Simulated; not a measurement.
## CHF$_{2}$ (charge +1): single-point calculation

- system: CHF$_{2}$, charge +1, multiplicity 3
- method: UKS wB97M-V/def2-TZVPP

The geometry comes from this level: PBE0-D4/def2-TZVPP.

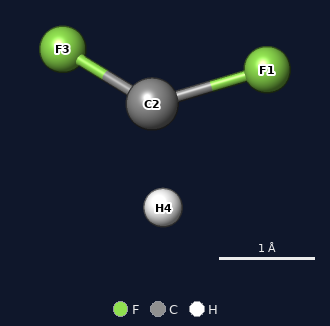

**Figure 1.** The structure as given in the input (ball-and-stick view, seen at a tilt; atoms are numbered from 1 in the order of the input). Bond lengths as drawn: C–F 1.26 Å.

Input
```yaml
crystal:
  periodic: [false, false, false]
  atoms:
    - { symbol: F, position_ang: [-1.11224892, -0.10244105, -0.12108213] }
    - { symbol: C, position_ang: [-0.01397933, 0.27810091, 0.37772178] }
    - { symbol: F, position_ang: [1.11873922, -0.0894006, -0.04854639] }
    - { symbol: H, position_ang: [-0.00228097, 1.54322074, -0.20955325] }
magnetization:
  spin_polarized: true
  initial_magnetization: 2
total_charge: 1
basis:
  gaussian: { orbitals: def2-TZVPP }
hamiltonian:
  xc: { name: wB97M-V }
```

Hardware: 2 threads of Intel Xeon @ 2.90GHz (Ice Lake), 64 GiB of memory available, shared host.

Launched with:
```bash
dft run input.yaml --threads 2 --pin off --max-ram 5120MiB --backend cpu --events-out ev --progress --plain --runs-dir out
```

Output
```
Engine: dft, x86_64-unknown-linux-gnu
Functional definition: wB97M-V
  parameter omega = 0.3/bohr
  parameter cx = 0.15
  parameter cx01 = 1.007
  parameter cx10 = 0.259
  parameter css00 = 0.443
  parameter css04 = -1.437
  parameter css10 = -4.535
  parameter css20 = -3.390
  parameter css43 = 4.278
  parameter cos00 = 1.000
  parameter cos10 = 1.358
  parameter cos20 = 2.924
  parameter cos21 = -8.812
  parameter cos60 = -1.390
  parameter cos61 = 9.142
  parameter b = 6.0
  parameter c = 0.01
  gx(w, u) = 1 - cx + cx01*u + cx10*w
  gss(w, u) = css00 + css04*u^4 + css10*w + css20*w^2 + css43*w^4*u^3
  gos(w, u) = cos00 + cos10*w + (cos20 + cos21*u)*w^2 + (cos60 + cos61*u)*w^6
  exchange = spin_sum(e_x_unif_sr(omega)*gx(b97_w, b97_u_x)) + cx*exact_x_sr(omega) + exact_x_lr(omega)
  correlation = spin_sum(e_c_pw_mod_same_spin*gss(b97_w, b97_u_same))
      + integral(e_c_pw_mod_opposite_spin*gos(b97_w_opposite, b97_u_opposite)) + vv10(b, c)
551 factors; their error is unknown
114 factors; integrals over basis functions are off by at most 1.4e-5 eV
mean field evaluation 1: about -6466.1910 eV, gradient 4.5e1 eV
mean field evaluation 2: about -6464.3582 eV, gradient 5.4e1 eV
mean field evaluation 4: about -6471.7313 eV, gradient 9.8e-1 eV
mean field evaluation 8: about -6471.7482 eV, gradient 4.7e-2 eV
mean field evaluation 16: about -6471.7605 eV, gradient 8.5e-4 eV
mean field -6471.76049196 eV, -237.8328113626 hartree, gradient 5.7e-5 eV, S^2 2.003521; 0 other end points of the search recorded, 0 dependent functions left out
reference -6471.76051702 eV, -237.8328122835 hartree; 13, 11 occupied and 94, 96 virtual orbitals, 551 factors
Total energy: -6471.76051702 eV, -237.8328122835 hartree
```

Key numbers

| quantity | value |
| --- | --- |
| outcome | converged |
| total energy | −6471.7605 eV |
| ⟨S²⟩ | 2.004 |
| SCF solution under orbital rotations | stable |
| wall time | 2.8 s (CPU time 5.3 s) |
| peak memory | 0.24 GiB |
